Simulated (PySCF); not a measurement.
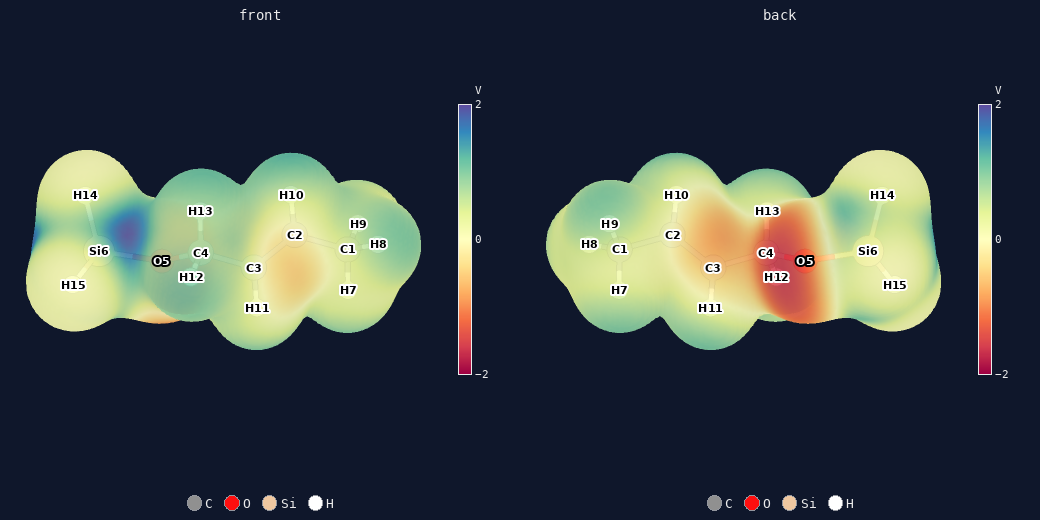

C₄H₉OSi (doublet). The electrostatic potential painted on the density surface at 0.004 e/bohr³, seen from the front and from behind; the colour scale runs from red (negative) to blue (positive).

Geometry: GFN2-xTB.

All numbers below come from UKS B3LYP, pcH-1 on C H O Si, non-relativistic, mean-field spin-orbit, GIAO in PySCF 2.14.0, density-fitted response routines.

```xyz
15

C     2.8396    0.4621   -0.1446
C     1.4468    0.3444    0.3750
C     0.4863   -0.3644   -0.1971
C    -0.9087   -0.4670    0.3194
O    -1.8092    0.0036   -0.6700
Si   -3.4185    0.1005   -0.6031
H     2.9580   -0.0893   -1.0737
H     3.5492    0.0769    0.5877
H     3.0854    1.5089   -0.3209
H     1.2458    0.8767    1.2966
H     0.6661   -0.8930   -1.1231
H    -1.1556   -1.5129    0.5465
H    -1.0294    0.1231    1.2350
H    -3.8957    1.0398    0.4045
H    -4.0644   -1.2015   -0.4815
```

Question: Where is the surface potential most negative and most positive?

Answer: The most negative region (about −1.6 V) lies over O5, the most positive (about +1.8 V) over Si6. O5 is a likely acceptor of a hydrogen bond.

The PySCF run behind this (15 atoms in its input) took 42 s on one thread of AMD EPYC 7B13, with a peak memory of 0.86 GiB. The host was shared with other jobs, which can slow a run.
